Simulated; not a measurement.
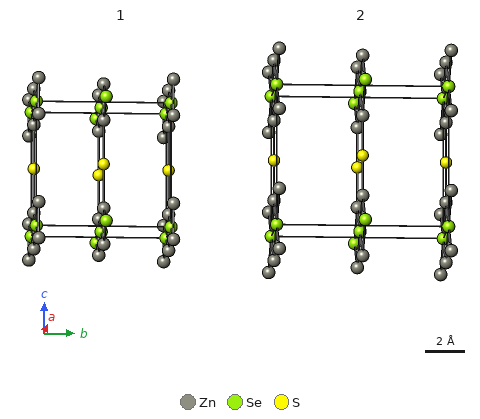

Two geometries of solid Zn2SeS (a generated structure, set up in Cmmm) (coarse preliminary run), drawn at one scale. One is the start of a relaxation, the other its converged end. Style: ball-and-stick. Shown: the conventional cell (2 times the calculation's cell), from a free direction. Lengths and directions refer to the drawn axes.

Theory: DFT PBE, scalar-relativistic, plane waves, PAW. (plane-wave cutoff 420 eV; k-point mesh 6 × 6 × 4; occupations gaussian; smearing width 0.1 eV; no spin polarisation; cell and atoms relaxed; force threshold 0.04 eV/Å; at most 70 steps)

Question: Which geometry has the lower energy?

Answer: Structure 2 is the relaxed one. The energy falls by 7.547 eV per cell of the calculation in 11 accepted moves (13 points after the start). Largest force component: 16 eV/Å at the start, 0.0014 eV/Å at the end. The pressure goes from 43.88 to 0.04 GPa. The SCF was repeated twice at an unchanged geometry on a basis and grid sized afresh for the cell, which shifted the energy by 33.0 meV per cell of the calculation at most. The largest moves relative to the cell, 0.52 Å, are those of Zn atoms. Se and S stay in place. The volume changes by +55.4 %, with a 3.511 → 3.787 Å (+7.9 %), b 7.110 → 9.075 Å (+27.6 %), c 6.622 → 7.475 Å (+12.9 %). Some distances before and after: Zn–Zn 1.920 → 3.209 Å, Se–Zn 2.001 → 2.482 Å, S–Zn 2.351 → 2.133 Å. Bonds break: Zn–Zn (1.92 → 3.21 Å). Among the angles between lasting bonds that change: Zn–Se–Zn 122.6° → 99.4°, Zn–Se–Zn 57.4° → 80.6°, Se–Zn–Se 122.6° → 99.4°. The space group stays Cmmm (No. 65). Cost: 88 s on 1 thread of AMD EPYC 7R43 64-Core Processor (Zen 3), with other jobs on the host, peak memory 0.52 GiB.
